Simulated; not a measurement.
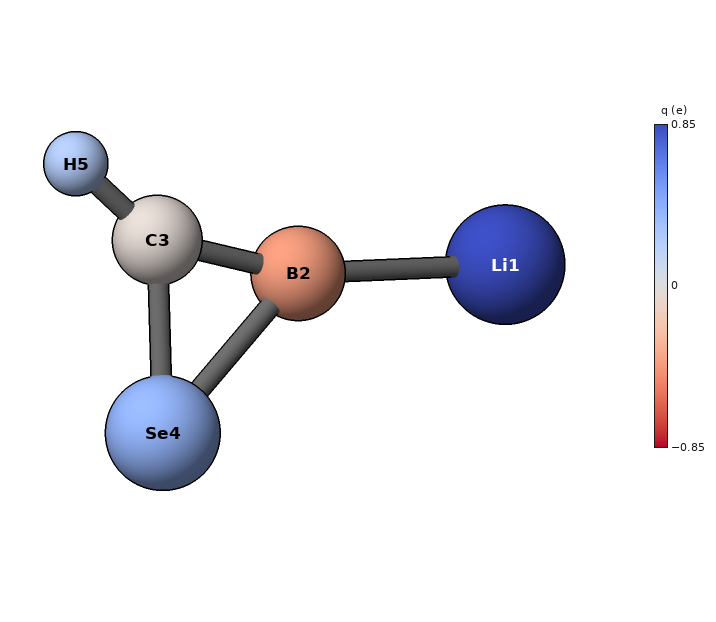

Atoms are coloured by their Mulliken charges. State: charge +1, singlet. Computed geometry: PBE0-D4/def2-TZVP optimisation. No frequency run is at hand to confirm it as a minimum. Properties computed with RKS PBE0-D4/def2-TZVP.

List the Mulliken charges.

```csv
atom,value (e)
Li1,0.84
B2,−0.41
C3,−0.04
Se4,0.37
H5,0.23
```

Mulliken values depend strongly on the basis set and can even reverse the polarity of a bond.

Cost: the PBE0-D4/def2-TZVP run behind this (5 atoms in its input) needed 26 s of wall time on 2 threads of Arm Neoverse V1. The host was shared with other jobs. The program was a development build.
